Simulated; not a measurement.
# Leakage through LiH between Pt(100) and Pt(100): one more thickness

The current through thinner LiH barriers is known. What leaks through 5 layers at 0.25 V?

How it was computed: unnamed code, plane waves with PAW datasets, PBE; a slab with two metal leads whose outer parts are reservoirs, with density and current solved under bias (Landauer, 300 K). The LiH is strained to the lead's lattice, the interfaces are relaxed in a short slab (PBE+D3(BJ)), and bulk layers are laid on.

Results; the value marked ? is to be predicted:

```tsv
layers of LiH	cell length (Å)	drop between the leads' cuts at 0.25 V (V)	current density at 0.25 V (A/m²)
1	62.80	0.210	1.63×10¹⁴
2	64.66	0.221	1.05×10¹⁴
3	66.57	0.241	4.24×10¹³
4	68.50	0.245	2.11×10¹³
5	70.44	0.247	?
```

**Fit on the rows shown.**

Deep in a barrier the current should fall by a fixed factor for each layer; the steps shown give 1.5, 2.5 and 2.0 per layer. A straight line through ln J for 2, 3 and 4 layers has the slope −0.8032 per layer, a factor of 2.2; with about 1.92 Å per layer that is β = 0.42 Å⁻¹. Then J = exp(33.859 − 0.8032 × 5). Predicted: 9.13×10¹² A/m².

**The withheld run.**

1.14×10¹³ A/m², so the prediction is 20 % too low. From 4 to 5 layers the current falls by 1.9 per layer, against the fitted 2.2.

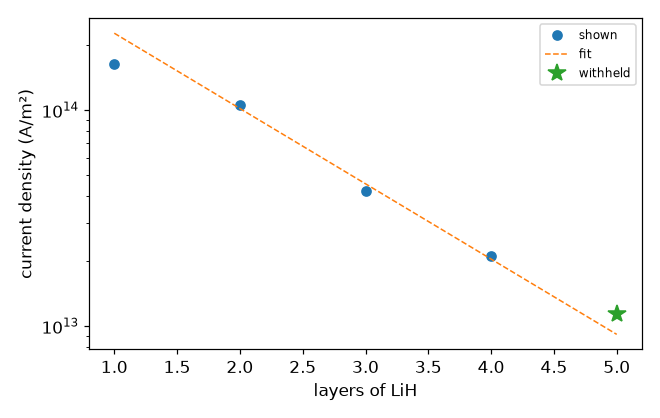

Current density against thickness.

Caveats: On every other k-point the currents of these runs, at any bias, move by up to 6.3 %. A semilocal functional makes the barrier's gap too small; each thickness has its own relaxed interfaces. Spin-orbit coupling is left out, which matters for Pt.

Wall times in the study that this comes from, which may hold more runs than are used here (cutoff 420 eV), on shared hosts:

| run | level | formula | atoms | k-mesh | hardware | wall time |
| --- | --- | --- | --- | --- | --- | --- |
| relaxation of atoms | PBE+D3(BJ) | LiHPt2 | 16 | 9×9×1 | 4 threads of Arm Neoverse V1 | 1.8 min |
| SCF and current under bias | PBE | Li4H4Pt25 | 33 | 7×7×1 | 4 threads of Arm Neoverse V1 | 28 min |
| relaxation of atoms | PBE+D3(BJ) | Li5H5Pt8 | 18 | 9×9×1 | 4 threads of Arm Neoverse V1 | 2.2 min |
| SCF and current under bias | PBE | LiHPt5 | 35 | 7×7×1 | 4 threads of Arm Neoverse V1 | 31 min |
| relaxation of atoms | PBE+D3(BJ) | LiHPt8 | 10 | 9×9×1 | 4 threads of Arm Neoverse V1 | 41 s |
| SCF and current under bias | PBE | LiHPt25 | 27 | 7×7×1 | 4 threads of Arm Neoverse V1 | 31 min |
| relaxation of atoms | PBE+D3(BJ) | Li3H3Pt8 | 14 | 9×9×1 | 4 threads of Arm Neoverse V1 | 1.7 min |
| SCF and current under bias | PBE | Li3H3Pt25 | 31 | 7×7×1 | 4 threads of Arm Neoverse V1 | 29 min |
| relaxation of atoms | PBE+D3(BJ) | LiHPt4 | 12 | 9×9×1 | 4 threads of Arm Neoverse V2 | 55 s |
| SCF and current under bias | PBE | Li2H2Pt25 | 29 | 7×7×1 | 4 threads of Arm Neoverse V2 | 24 min |

[Logs are printed without paths, hosts, clocks, repeated set-up lines and the standing remarks that a program may print on its own settings, such as how far it seeks lower states.]
